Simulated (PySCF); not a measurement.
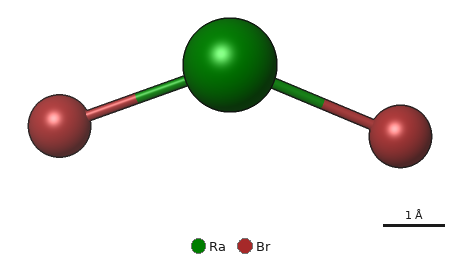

RaBr₂, before the relaxation. Style: ball-and-stick. Shown at a tilt.

Theory: RKS PBE0, Ra CRENBL with ECP78, Br def2-SVP; non-relativistic Hamiltonian with scalar-relativistic core potentials; density fitting in PySCF 2.14.0.

Input
```
mol = gto.M(atom='''
Ra     0.00000     0.00000    -0.52327
Br     2.84370    -0.00000     0.74933
Br    -2.84370     0.00000     0.74933''',
    basis={'Ra': 'CRENBL', 'Br': 'def2-SVP'},
    ecp={'Ra': 'CRENBL'},
    charge=0, spin=0)
mf = dft.RKS(mol, xc='PBE0')
mf.grids.atom_grid = (50, 194)  # f atoms: at least (60, 302), unpruned
mf = mf.density_fit()  # Ra AutoAux, Br def2-universal-JKFIT
mf.conv_tol = 1e-08; mf.max_cycle = 55
mf.kernel(dm0)
# quasi-Newton relaxation in Cartesian coordinates to a largest gradient under 0.00045 Eh/bohr, steps kept in the point group
```

Command:
```bash
OMP_NUM_THREADS=2 python run.py
```

Predict the outcome.

The largest moves after the best rigid fit, 0.11 Å, are those of Br2 and Br3. Largest moves by element: Br 0.11 Å, Ra 0.02 Å. Some distances before and after: Ra1–Br2 3.115 → 2.999 Å. After 21 geometry steps the energy has fallen by 7.80 kJ/mol. The largest force component goes from 0.6 to 0.0053 eV/Å.

History of the run:

```csv
step,"E − E(0), kJ/mol","largest force component, eV/Å"
0,0.00,0.6047
1,-5.39,0.3704
2,-8.06,0.0713
3,-8.06,0.0533
4,-8.04,0.0377
5,-8.03,0.0327
6,-8.02,0.0299
7,-8.01,0.0276
8,-8.00,0.0255
9,-7.98,0.0237
10,-7.97,0.0220
11,-7.96,0.0203
12,-7.95,0.0187
13,-7.93,0.0171
14,-7.92,0.0156
15,-7.90,0.0141
16,-7.89,0.0126
17,-7.87,0.0111
18,-7.85,0.0097
19,-7.84,0.0082
20,-7.82,0.0067
21,-7.80,0.0053
```

The structure at the end:

```xyz
3

Ra    0.0000    0.0000   -0.5006
Br    2.7316    0.0000    0.7380
Br   -2.7316    0.0000    0.7380
```

The end point in the same view:

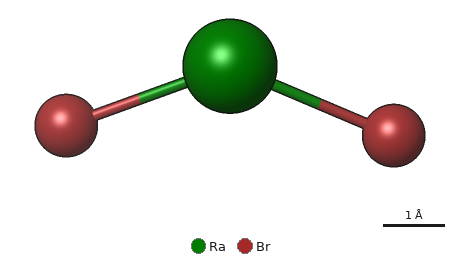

Time and hardware: the PySCF run behind this (3 atoms in its input) took 2.8 min (wall time) on 2 threads of Arm Neoverse V1. The host was shared, so the time is rough.
